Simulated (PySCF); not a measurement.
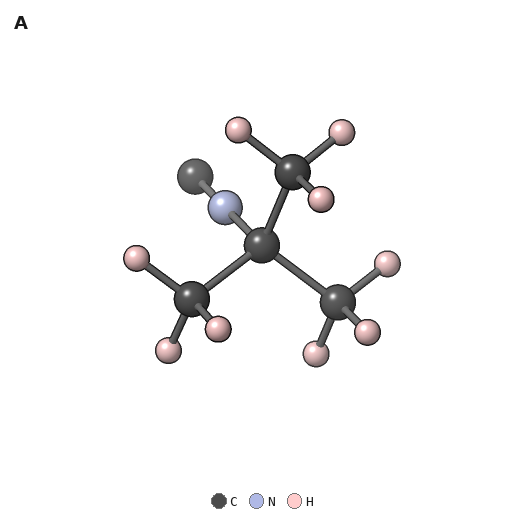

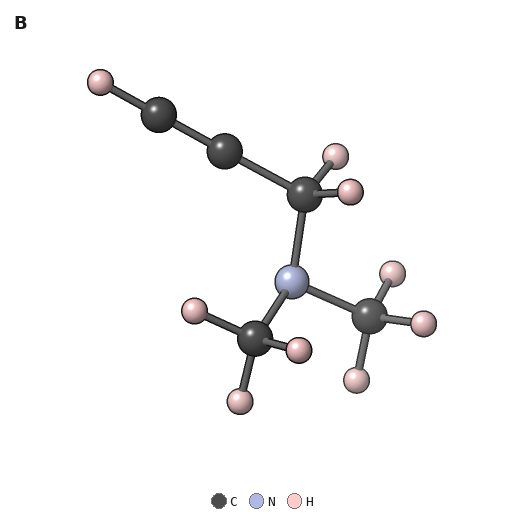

2 stationary structures of one formula. Geometries: PBE0-D3(BJ)/def2-SVP. Electronic energies: PBE0-D3(BJ)/def2-SVP (PySCF 2.14.0), without zero-point energy. No frequency run is at hand to confirm each as a minimum. Each is one conformer, not always the lowest.

Rank them by energy, lowest first.

Answer. A is lowest; B lies 1.552 eV above it. A is `[C-]#[N+]C(C)(C)C`, B is `C#CCN(C)C`.

Of two timed runs behind this (PBE0-D3(BJ)/def2-SVP geometry optimisation; inputs of 15 atoms), the shorter took 23 s of wall time and the longer 41 s, on one thread (processor not recorded).
